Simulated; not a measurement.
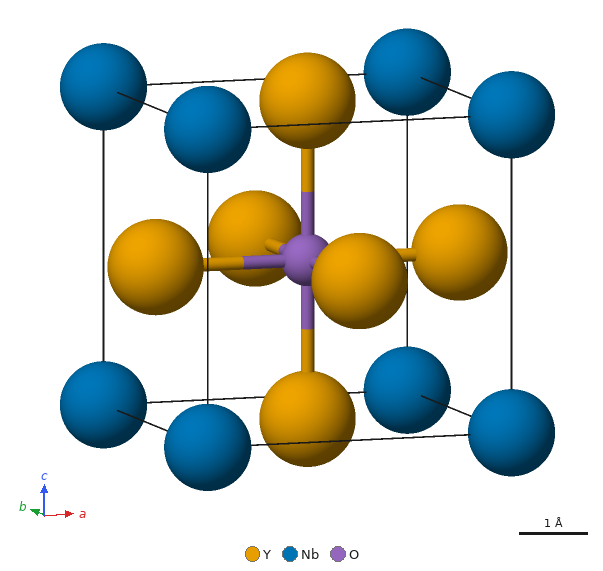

Drawn in the ball-and-stick manner and seen slightly off an axis. The frame is the simulation cell; atoms at its boundary are shown with their periodic copies.

```xyz
5
Lattice="4.7604 0.0000 0.0000 0.0000 4.7604 0.0000 0.0000 0.0000 4.7604" Properties=species:S:1:pos:R:3 pbc="T T T"
Y     0.0000    2.3802    2.3802
Y     2.3802    0.0000    2.3802
Y     2.3802    2.3802    0.0000
Nb    0.0000    0.0000    0.0000
O     2.3802    2.3802    2.3802
```

Method used: unnamed code, DFT, PAW plane waves, r2SCAN, spin-orbit. It ran with wavefunction cutoff 500 eV, k-point mesh 4×4×4, Gaussian smearing of 0.11 eV, spinor wavefunctions. The state is ferromagnetic.

**What does a Bader analysis give?**

Y +1.23 e; Nb -2.13 e; O -1.56 e.

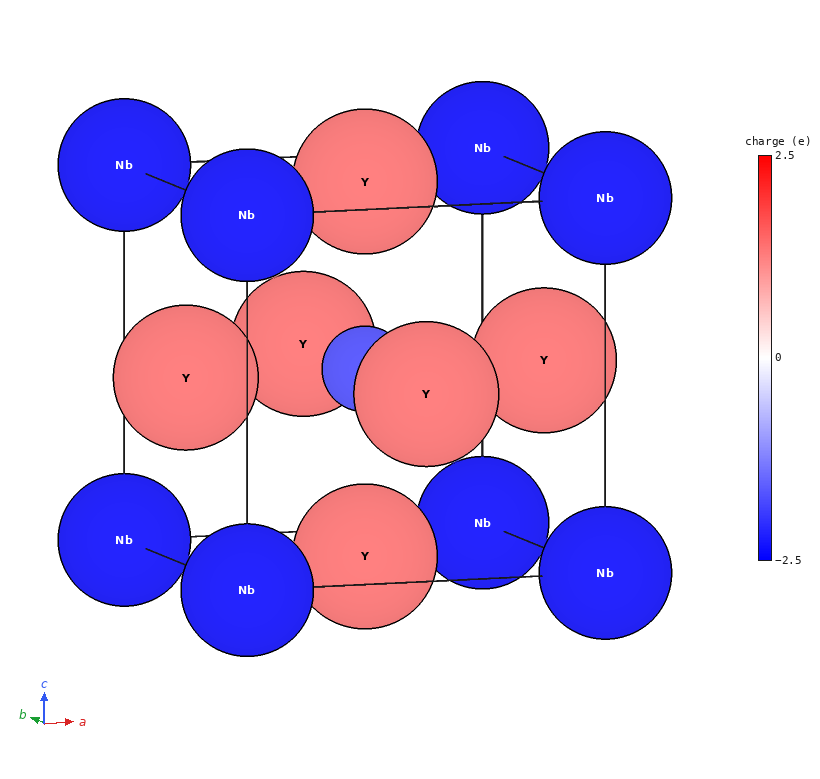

The atoms coloured by those charges.

Shown is a generated cell, made by putting these elements into a known structure type (the compound may or may not exist in this form), as it stood before any relaxation. An electronic-structure calculation with the program was run on it.

Timing: the run behind this (5 atoms in its input) took 98 s of wall time on 2 threads (processor not recorded). The program was a development build.
